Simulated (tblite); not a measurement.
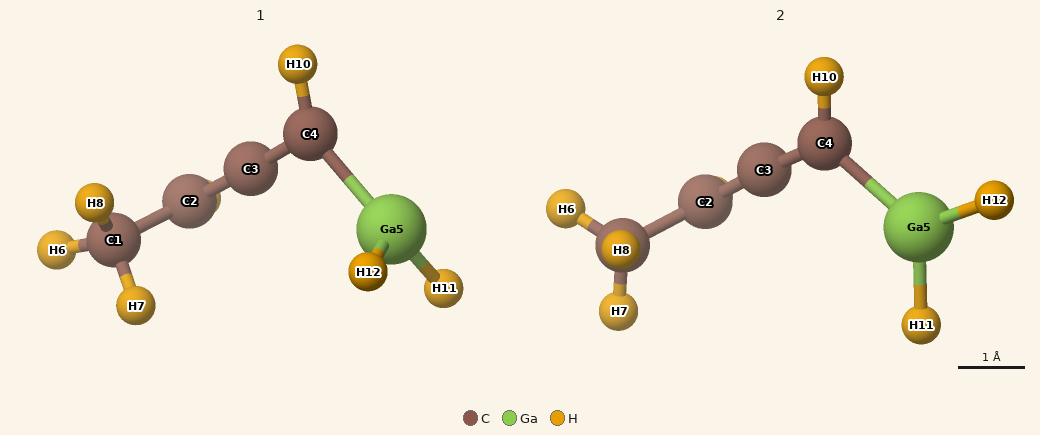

Two geometries of C4H7Ga, drawn at one scale. One is the start of a relaxation, the other its converged end. The picture is a ball-and-stick view, seen at a tilt.

Theory: GFN2-xTB geometry optimisation, gas phase (tblite 0.8.0). 

Question: Which geometry has the lower energy?

Answer: Structure 2 is the relaxed one. Over 98 geometry steps the energy falls by 16.9 kcal/mol. An H atom moves most after the best rigid fit: 1.96 Å. By element the largest moves are H 1.96 Å, C 0.28 Å, Ga 0.19 Å. Some distances before and after: Ga–H 1.416 → 1.587 Å, C–H 1.043 → 1.083 Å, C–Ga 1.967 → 2.005 Å, Ga–H 1.614 → 1.580 Å. Bond angles that change, for instance: Ga–C–H 141.7° → 120.2°, C–C–Ga 105.7° → 119.1°, C–C–H 128.1° → 116.1°. Among other motions, groups turn about C–C by about 45°.

The GFN2-xTB geometry optimisation behind this (12 atoms in its input) took 0.37 s of wall time on one thread of Intel Xeon Platinum 8488C, with a peak memory of 0.18 GiB. The host was shared with other jobs.
